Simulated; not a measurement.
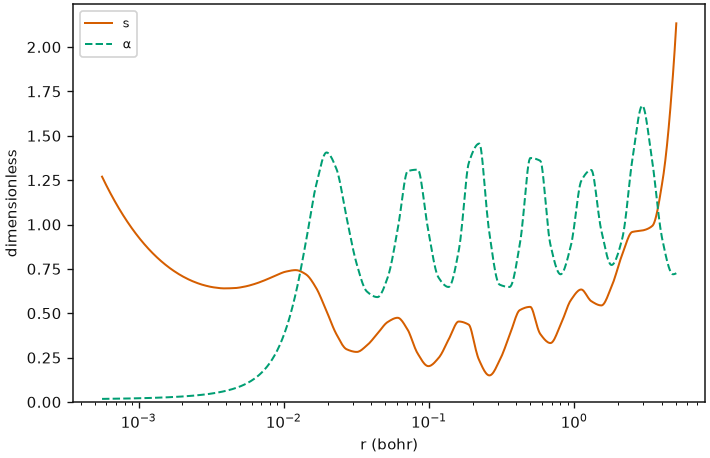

System: the thorium ion Th⁺, configuration [Rn] 6d1 7s2 (high spin). Level of theory: scalar-relativistic Kohn-Sham, r2SCAN, spin-polarised, spherical densities, finite nucleus. Computed with the in-house radial solver.

The plot shows the reduced density gradient s and the kinetic indicator α = (τ − τW)/τunif, the ingredients of GGAs and meta-GGAs.

> Describe it and give its main numbers.

s starts near 1.27 at the inner end, has maxima between the shells at r = 0.012 bohr (0.74), 0.060 bohr (0.47), 0.16 bohr (0.45), 0.50 bohr (0.54) and 1.1 bohr (0.63), and grows in the tail, to 2.1 at 5.1 bohr. α peaks at r = 0.020 bohr (1.4), 0.083 bohr (1.3), 0.22 bohr (1.5), 0.50 bohr (1.4), 1.3 bohr (1.3) and 3.0 bohr (1.7), where shells overlap, and is small where one s orbital dominates.

The run behind this took 0.32 s of wall time on one thread (processor not recorded).
